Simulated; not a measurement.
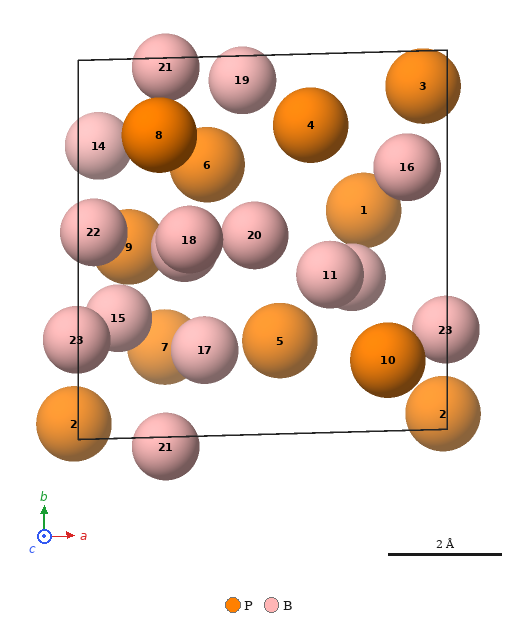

*The structure (spheres-only view of the cell of the calculation, along the c axis; atoms are numbered from 1 in the order of the input). An atom can appear more than once, as a periodic image.*

## Single-point calculation of B13P10

The run: single-point calculation of B13P10 (disordered cell, 23 atoms in the cell). Method and program: DFT PBE, scalar-relativistic, plane waves, PAW, no spin polarisation.

It belongs to a series of runs on one base structure; here: last frame at 4000 K on a finer mesh. Figures and captions count atoms from 1; the log counts them from 0 in places.

### The input
```yaml
crystal:
  lattice:
    - [6.566021, 0.087334, -0.1704]
    - [0.087334, 6.739619, 0.13582]
    - [-0.1704, 0.13582, 7.046226]
  atoms:
    - { symbol: P, position: [0.773063472, 0.5834670971, 0.2572914953] }
    - { symbol: P, position: [0.9881874095, 0.0415762895, 0.3432835796] }
    - { symbol: P, position: [0.9341300659, 0.907210341, 0.6671072872] }
    - { symbol: P, position: [0.6296143766, 0.8122115458, 0.8375101642] }
    - { symbol: P, position: [0.5461970026, 0.246262661, 0.3902350763] }
    - { symbol: P, position: [0.3489433048, 0.7155398037, 0.4610473854] }
    - { symbol: P, position: [0.23441378, 0.2377015374, 0.0347085339] }
    - { symbol: P, position: [0.219635842, 0.7970484251, 0.0169850509] }
    - { symbol: P, position: [0.1364377619, 0.5044603041, 0.2974912637] }
    - { symbol: P, position: [0.8386799343, 0.1866766256, 0.9200380462] }
    - { symbol: B, position: [0.682068778, 0.4165517881, 0.6836579251] }
    - { symbol: B, position: [0.7414874225, 0.4080122283, 0.4688384896] }
    - { symbol: B, position: [0.2881457244, 0.4971293946, 0.6605724017] }
    - { symbol: B, position: [0.0551225526, 0.7732097249, 0.2972494348] }
    - { symbol: B, position: [0.1083107654, 0.3171024577, 0.5237921881] }
    - { symbol: B, position: [0.8909968335, 0.694135517, 0.8543242928] }
    - { symbol: B, position: [0.3422630112, 0.2266534708, 0.5518947781] }
    - { symbol: B, position: [0.3009459618, 0.519382339, 0.9110927764] }
    - { symbol: B, position: [0.4447014525, 0.935419821, 0.5992084139] }
    - { symbol: B, position: [0.4777250537, 0.525496752, 0.8126185369] }
    - { symbol: B, position: [0.2367816195, 0.9751650381, 0.7826596026] }
    - { symbol: B, position: [0.0420203658, 0.5452258698, 0.7062850869] }
    - { symbol: B, position: [0.9957393476, 0.2631240851, 0.7318076495] }
basis:
  ecutwfc: 420
kpoints:
  mp_grid: { grid: [4, 4, 3] }
hamiltonian:
  xc: pbe
scf:
  occupations: { method: fermi_dirac, width: 0.3447 }
output:
  forces: true
  stress: true
  eigenvalues: true
  populations: true
  write_density: true
  write_potential: true
  elf: true
  volumetric_format: npy
```

Machine: 2 threads of Intel Xeon @ 2.50GHz (Skylake/Cascade Lake), 189 GiB of memory available, shared host.

Run as:
```bash
dft run input.yaml --threads 2 --pin off --max-ram 5120MiB --backend cpu --events-out ev --progress --plain --runs-dir out
```

### The program's output
```
band count auto-derived: 76 (N_el = 89.0; filled up to band 45; 68 by the electrons, moments and atoms)
Engine: dft, x86_64-unknown-linux-gnu
Pseudopotentials: kind: paw
Pseudopotential: P, paw, valence charge 5, recommended cutoff 420 eV (normal), P.paw
Pseudopotential: B, paw, valence charge 3, recommended cutoff 420 eV (normal), B.paw
Functional definition: PBE
  parameter kappa = 0.804
  parameter beta = 0.06672455060314922
  exchange = pbe_x(kappa = kappa, mu = beta*pi^2/3)
  correlation = pbe_c(beta = beta)
Crystal: 23 atoms, lattice volume = 311.438 Å³
Basis set: ecut = 420 eV, 6081 PW (Γ), exchange–correlation on 90×96×96 points (8 copies of the dense FFT grid, shifted against one another)
Bands: 76, of which v1, the nominal top of the filled ones, is band 45 counted from 1 (44 counted from 0)
Symmetry: 1 space group operations
Space group: P1 (ITA 1), of the structure as read, at distance tolerance 6.8e-5 Å
k-points: 26 of 48 (time reversal used)
Non-local potential: P, projectors of the file, l = 0: 2, l = 1: 2, l = 2: 2
Non-local potential: B, projectors of the file, l = 0: 2, l = 1: 2, l = 2: 1
PAW form: soft (Blöchl's): semilocal exchange-correlation on the pseudo side does not see the compensation charge
PAW one-centre angular grid: P, 110 points (default); XC on 64 Gauss nodes
PAW one-centre angular grid: B, 110 points (default); XC on 64 Gauss nodes
Initial density: superposition of atomic densities (neutral atoms: chi_scale 0, normalization atom), corrected by the library's trained network
Initial wavefunctions: pseudopotential atomic-orbital guess
Functional: x = pbe(κ = 0.804, μ = 0.2195149727645171), c = pbe(β = 0.06672455060314922)
SCF iter   1: F=—  HF=-9565.220441 eV  |F-HF|=—  |Δ(HF+E_count)|=         —  Δρ=6.09e-3  dr2=2.40e-1  ethr=1.77e-3  ⟨swp⟩=8.9  Hψ=10888  notcnv=0
preconditioner: auto → Kerker (q_TF=auto, 2.214 Å⁻¹)  [metal: Δε(μ)=0.013 eV  Ē_g=9.805 eV  σ=0.345 eV  W_gap=0.01  n_scr=60 (ndim 8)  ℏωp=19.9 eV  f_vac=0.006  D(μ)=7.54/eV (n_scr^D=46)]
SCF iter   2: F=—  HF=-9565.194727 eV  |F-HF|=—  |Δ(HF+E_count)|=   2.57e-2  Δρ=3.19e-3  dr2=6.23e-2  ethr=2.69e-4  ⟨swp⟩=1.0  Hψ=2289  notcnv=0
SCF iter   3: F=—  HF=-9565.187678 eV  |F-HF|=—  |Δ(HF+E_count)|=   7.05e-3  Δρ=7.08e-4  dr2=2.88e-3  ethr=7.00e-5  ⟨swp⟩=2.2  Hψ=2749  notcnv=0
SCF iter   4: F=—  HF=-9565.187618 eV  |F-HF|=—  |Δ(HF+E_count)|=   5.96e-5  Δρ=2.74e-4  dr2=5.97e-4  ethr=3.23e-6  ⟨swp⟩=2.4  Hψ=3186  notcnv=0
SCF iter   5: F=—  HF=-9565.187689 eV  |F-HF|=—  |Δ(HF+E_count)|=   7.02e-5  Δρ=9.85e-5  dr2=8.11e-5  ethr=6.71e-7  ⟨swp⟩=2.0  Hψ=3075  notcnv=0
SCF iter   6: F=—  HF=-9565.187730 eV  |F-HF|=—  |Δ(HF+E_count)|=   4.16e-5  Δρ=3.59e-5  dr2=9.42e-6  ethr=9.11e-8  ⟨swp⟩=2.6  Hψ=3189  notcnv=0
SCF iter   7: F=—  HF=-9565.187735 eV  |F-HF|=—  |Δ(HF+E_count)|=   4.43e-6  Δρ=1.29e-5  dr2=1.46e-6  ethr=1.06e-8  ⟨swp⟩=2.6  Hψ=3494  notcnv=0
SCF iter   8: F=—  HF=-9565.187735 eV  |F-HF|=—  |Δ(HF+E_count)|=   5.70e-7  Δρ=4.81e-6  dr2=1.82e-7  ethr=1.64e-9  ⟨swp⟩=2.3  Hψ=3118  notcnv=0
SCF iter   9: F=-9565.187735 eV  HF=-9565.187735 eV  |F-HF|=5.92e-9  |Δ(HF+E_count)|=   1.06e-7  Δρ=1.64e-6  dr2=2.74e-8  ethr=1.12e-10  ⟨swp⟩=14.5  Hψ=15713  notcnv=0
SCF 1 converged in 9 iterations: F = -9565.187735 eV  dr2 = 2.74e-8
  greatest PAW one-centre occupation: 0.833 electrons in one spin orbital (limit 2), on the P atom at site 1 (counted from 0), in its partial waves of l = 0
```

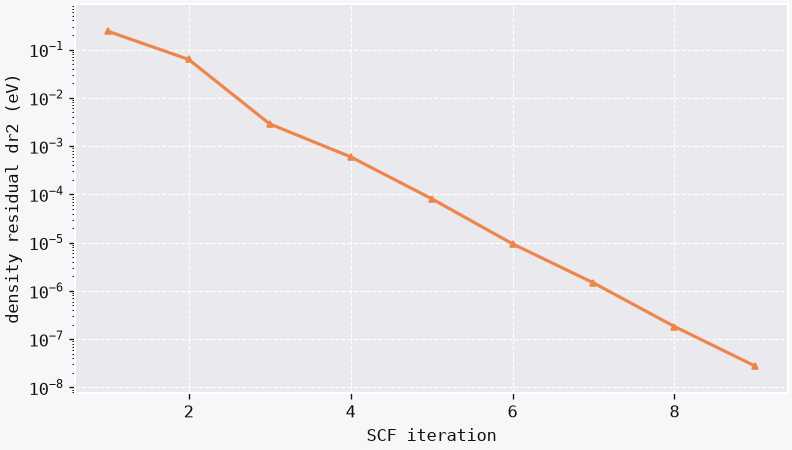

*Convergence of the self-consistent field: density residual dr2 against the SCF iteration.*

The residual falls at every step.

```
SCF converged after 9 iterations
Free energy (F): -9565.187735 eV
Harris-Foulkes:  -9565.187735 eV  (|F-HF|=5.92e-9)
Internal energy: -9562.178115 eV  (E = F + TS)
E sigma→0 (E₀):  -9563.682925 eV
Entropy (-TS):   -3.009621 eV (-130.853 meV/atom)
Fermi energy:    6.895249 eV
--- Per-component energies (eV) ---
  E_band       = 76.083915
  E_kinetic    = 1294.034612
  E_local      = -1439.031083  (includes V_loc(G=0)·N_el)
  E_nonlocal   = 498.044653
  E_hartree    = 455.842738
  E_xc         = -1014.068688
  E_vxc        = -1079.269882  (∫ρ·V_xc dr)
  E_paw        = -6714.124154  (= ΣΔE_a)
  E_vpaw       = -109.383035  (= ΣTr[D̂ρ^β])
  E_aug_tail   = 0.000001  (compensation charges beyond the density's cutoff)
  E_ewald      = -2642.876193
  E_smearing   = -3.009621  (= −TS)
  E_closure    = 0.000000  (closes the sum)
  Σ components = -9565.187735   (vs F -9565.187735, Δ=0.00e0)
--- Forces (eV/Å), atoms counted from 1 ---
  atom   1  P      0.89508694     0.33827956    -0.17143687
  atom   2  P     -0.65400936    -0.33800154     0.54611917
  atom   3  P      2.32135929     1.72177268    -0.45420146
  atom   4  P     -1.90177296    -0.09864528    -0.09794517
  atom   5  P     -0.68365979    -2.37281586    -1.90572799
  atom   6  P      0.28295375    -0.40811346     0.19990557
  atom   7  P     -0.15949783     0.87662925    -0.86865538
  atom   8  P     -1.03093774    -1.50007661    -0.47652265
  atom   9  P     -1.13247213    -2.23915099    -0.98853728
  atom  10  P     -1.48116717     0.08091701     0.38077174
  atom  11  B     -0.78629610     0.44714367     2.96734992
  atom  12  B      1.34421033     1.61427561    -0.29160571
  atom  13  B     -1.06260574     0.60353561    -1.55883495
  atom  14  B      0.37141140     0.82159884    -0.50489351
  atom  15  B     -0.11694446     0.87338268     0.83275397
  atom  16  B      2.10530607    -0.83655695    -1.28156939
  atom  17  B      0.10507738    -0.94139833     1.31188472
  atom  18  B     -7.44350464    -0.25478550     4.39870391
  atom  19  B     -0.87650897     1.45759559     2.31462183
  atom  20  B     10.42470121    -0.36526454    -4.18386061
  atom  21  B     -0.27202473     0.38080095    -0.78021447
  atom  22  B     -0.29018677    -0.31770236     1.90760771
  atom  23  B      0.04145432     0.45657892    -1.29576007
  max |Σ_I F_I| component: 4.70e-5 eV/Å
--- Stress (GPa, compression-positive) ---
        4.907972       1.167445      -2.243486
        1.167445      -5.830625       0.618205
       -2.243485       0.618205      -2.140486
  P = ⅓ Tr σ = -1.0210 GPa (-10.210 kbar)
--- Band table (eV; the first three rows and the last of 26) ---
  k-point 0: bands = ["-8.2060", "-6.8160", "-5.8937", "-5.6091", "-5.4043", "-4.7946", "-4.6389", "-4.2267", "-3.7154", "-3.4675", "-2.8190", "-2.6963", "-2.0414", "-1.2967", "-1.1145", "-0.7940", "-0.5010", "-0.0825", "0.7879", "1.0530", "1.4342", "1.4402", "2.1310", "2.1889", "2.5051", "2.7715", "2.8480", "3.2026", "3.2858", "3.5800", "3.7614", "4.0605", "4.1786", "4.4571", "4.7677", "5.0585", "5.2585", "5.3314", "5.5736", "5.6727", "5.9483", "6.1948", "6.3055", "6.5129", "6.8308", "6.9666", "7.4963", "7.7837", "7.8311", "7.9239", "8.1056", "8.4573", "8.5700", "8.8675", "9.1354", "9.4204", "9.6138", "9.7047", "10.0660", "10.2432", "10.4247", "10.6399", "10.9773", "11.3045", "11.5229", "11.5644", "12.0832", "12.2544", "12.3862", "12.5709", "12.9618", "13.0164", "13.5792", "13.6385", "13.8152", "14.0449"]
  k-point 1: bands = ["-8.0449", "-7.1558", "-5.9002", "-5.6816", "-5.3287", "-4.6676", "-4.5045", "-4.2277", "-3.9020", "-3.2285", "-2.8835", "-2.7039", "-2.1584", "-1.3281", "-1.0817", "-0.5263", "-0.3389", "0.2103", "0.4555", "1.0651", "1.2145", "1.5947", "2.0570", "2.2227", "2.4477", "2.6029", "2.8318", "3.0981", "3.3896", "3.7748", "3.8379", "4.0486", "4.1231", "4.3803", "4.5083", "4.6049", "5.0405", "5.2511", "5.4886", "5.6927", "5.9660", "6.2530", "6.4156", "6.5959", "6.7221", "6.9050", "7.2516", "7.6233", "7.8401", "7.9577", "8.2993", "8.4103", "8.7995", "9.0754", "9.3709", "9.6392", "9.8282", "9.9853", "10.1776", "10.3375", "10.6865", "10.8232", "10.9950", "11.3537", "11.5314", "11.7393", "11.9822", "12.2095", "12.3377", "12.6894", "13.0671", "13.2167", "13.3697", "13.6578", "13.7335", "14.0448"]
  k-point 2: bands = ["-8.0956", "-6.9601", "-6.1296", "-5.6093", "-5.1871", "-4.6923", "-4.6147", "-4.3025", "-3.7994", "-3.5946", "-3.0522", "-2.5631", "-1.9005", "-1.3491", "-0.8041", "-0.3660", "-0.2286", "0.0960", "0.7632", "0.8360", "1.3279", "1.5803", "1.8942", "2.1534", "2.3103", "2.6213", "2.9125", "3.0829", "3.2429", "3.5916", "3.7989", "3.9566", "4.1006", "4.2970", "4.4889", "4.7667", "4.9394", "5.1762", "5.3225", "5.6305", "5.7815", "6.1102", "6.6214", "6.7429", "7.0821", "7.2320", "7.4590", "7.6920", "7.8161", "8.0460", "8.3162", "8.5129", "8.6628", "8.8421", "9.3129", "9.5782", "9.7313", "9.9708", "10.2652", "10.5206", "10.6642", "10.7874", "10.9964", "11.2477", "11.5120", "11.6016", "12.0252", "12.2135", "12.5275", "12.6469", "12.9186", "13.2363", "13.3774", "13.4766", "13.7058", "13.9368"]
  k-point 25: bands = ["-7.6282", "-6.9186", "-6.3464", "-6.1576", "-5.9600", "-5.3093", "-4.5010", "-4.3063", "-3.3613", "-2.7090", "-2.5114", "-2.0070", "-1.4773", "-1.0536", "-0.7801", "-0.5248", "0.0541", "0.3121", "0.7569", "0.9244", "1.1640", "1.3867", "1.6565", "1.8617", "2.0376", "2.3686", "2.5622", "2.6584", "2.8802", "3.0261", "3.2705", "3.5752", "4.0264", "4.2877", "4.4922", "4.7236", "4.9719", "5.1626", "5.2975", "5.6782", "5.9564", "6.2479", "6.3996", "6.5967", "6.8504", "7.1576", "7.5253", "7.7265", "8.0031", "8.2507", "8.4825", "8.6630", "8.8452", "9.0530", "9.6064", "9.7451", "9.9441", "10.1193", "10.4774", "10.7061", "10.8866", "11.2258", "11.3216", "11.4706", "11.7810", "11.9382", "12.0637", "12.3914", "12.6102", "12.8000", "13.1666", "13.2982", "13.5841", "13.8078", "14.0090", "14.0781"]
--- Löwdin populations: 23 sites ---
  site symbol       q [e]
     0      P      4.7268
     1      P      4.6624
     2      P      4.4509
     3      P      4.4910
     4      P      4.4770
     5      P      4.4766
     6      P      4.7581
     7      P      4.5441
     8      P      4.4308
     9      P      4.6559
    10      B      2.9694
    11      B      3.4498
    12      B      3.1238
    13      B      3.5396
    14      B      3.3219
    15      B      3.3880
    16      B      3.1632
    17      B      3.2456
    18      B      3.3711
    19      B      3.2160
    20      B      3.2726
    21      B      3.0139
    22      B      3.2111
  spilling = 0.011690 (of n_electrons = 89.000000)
```

### File populations.tsv
```
# site	symbol	l	j	q
# orbitals = lowdin
# n_electrons = 89.000000
# spilling = 0.011690
0	P	0_3S	-	1.608502
0	P	1_3P	-	3.118269
1	P	0_3S	-	1.633231
1	P	1_3P	-	3.029170
2	P	0_3S	-	1.480233
2	P	1_3P	-	2.970696
3	P	0_3S	-	1.429339
3	P	1_3P	-	3.061667
4	P	0_3S	-	1.338609
4	P	1_3P	-	3.138425
5	P	0_3S	-	1.395087
5	P	1_3P	-	3.081556
6	P	0_3S	-	1.715753
6	P	1_3P	-	3.042321
7	P	0_3S	-	1.454497
7	P	1_3P	-	3.089563
8	P	0_3S	-	1.452747
8	P	1_3P	-	2.978091
9	P	0_3S	-	1.615216
9	P	1_3P	-	3.040646
10	B	0_2S	-	0.897291
10	B	1_2P	-	2.072119
11	B	0_2S	-	0.833355
11	B	1_2P	-	2.616490
12	B	0_2S	-	0.681734
12	B	1_2P	-	2.442016
13	B	0_2S	-	0.943765
13	B	1_2P	-	2.595839
14	B	0_2S	-	0.777747
14	B	1_2P	-	2.544121
15	B	0_2S	-	0.957834
15	B	1_2P	-	2.430180
16	B	0_2S	-	0.790017
16	B	1_2P	-	2.373175
17	B	0_2S	-	0.753714
17	B	1_2P	-	2.491841
18	B	0_2S	-	0.941317
18	B	1_2P	-	2.429830
19	B	0_2S	-	0.726337
19	B	1_2P	-	2.489665
20	B	0_2S	-	1.023227
20	B	1_2P	-	2.249369
21	B	0_2S	-	0.805116
21	B	1_2P	-	2.208800
22	B	0_2S	-	0.853098
22	B	1_2P	-	2.357961
```

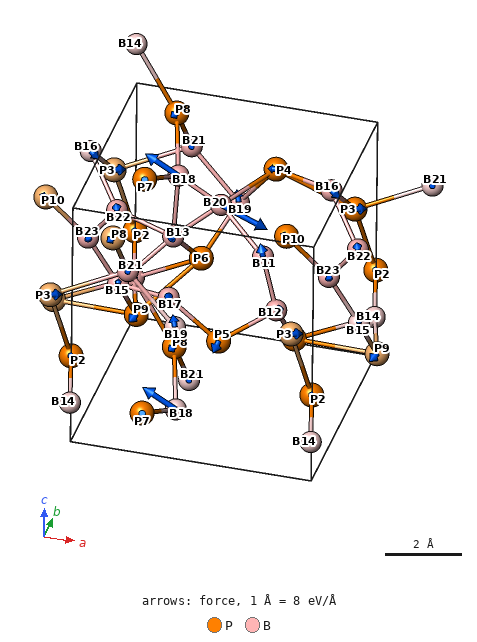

*Forces on the atoms as blue arrows (ball-and-stick view of the cell of the calculation, seen at an oblique angle; neighbours outside the cell are drawn fainter; atoms are numbered from 1 in the order of the input); the smallest are left out.*

The largest act on B20 (11.24 eV/Å); B18 (8.65 eV/Å). The geometry is not a stationary point of this energy.

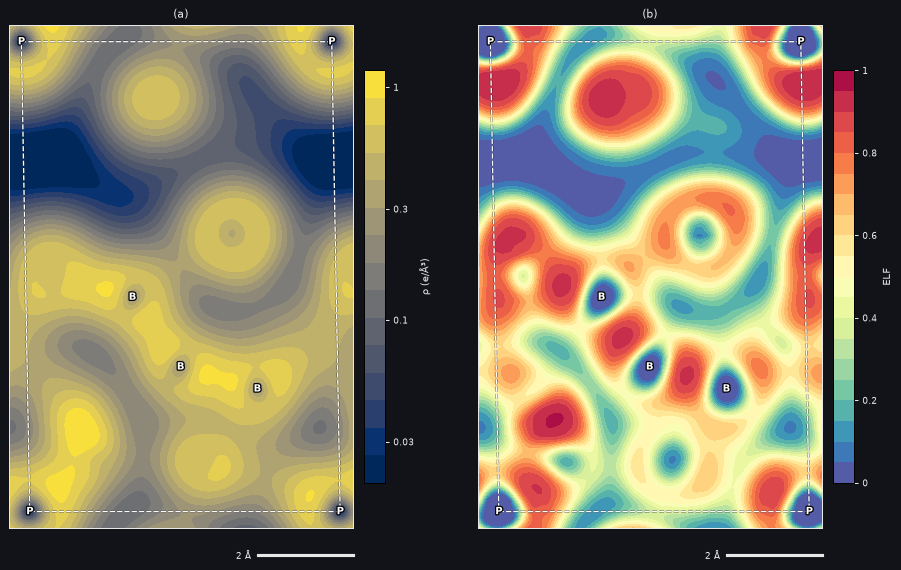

*(a) valence electron density; (b) ELF on the (011̄) plane of the calculation cell.*

Away from the nuclei the density in this plane falls to 0.01 e/Å³ at its lowest. In a PAW calculation such maps are meaningful between the atoms, not at the nuclei.

### Key numbers

```csv
quantity,value
outcome,converged
electrons treated,89
free energy,−9565.1877 eV
Fermi energy,6.895 eV
gap on the k-point mesh,none (metallic)
pressure,−1.02 GPa
largest force (length of the vector),11.239 eV/Å
wall time,90 s (CPU time 2.9 min)
peak memory,0.9 GiB
```
